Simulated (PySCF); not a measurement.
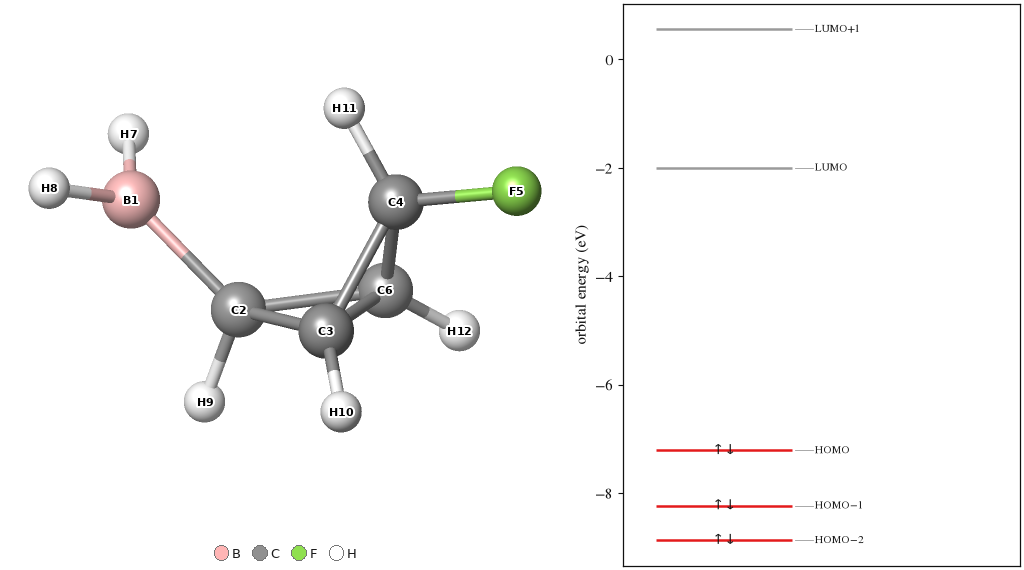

C₄H₆BF, SMILES B[C@@H]1[C@@H]2[C@@H](F)[C@H]12. Kohn-Sham orbital energies near the frontier, B3LYP/def2-SVPD in PySCF, at a GFN2-xTB geometry (no frequency check), isolated molecule; empty levels in grey, levels within 0.03 eV side by side.

Question: Where do the frontier orbitals lie?

Answer: HOMO at −7.22 eV, LUMO at −2.00 eV, 5.22 eV apart.

Question: On which atoms do HOMO and LUMO mostly sit?

Answer: HOMO: C3/C6 27 % each, C2 12 %. LUMO: B1 54 %, C2 12 %, H8/H7 10 % each (Löwdin shares).

Caveats: the tight-binding geometry is rougher than a DFT one and adds to the error; empty levels above zero depend strongly on the basis.

The TDDFT B3LYP/def2-SVPD run behind this (12 atoms in its input) took 22 s of wall time on one thread (processor not recorded).
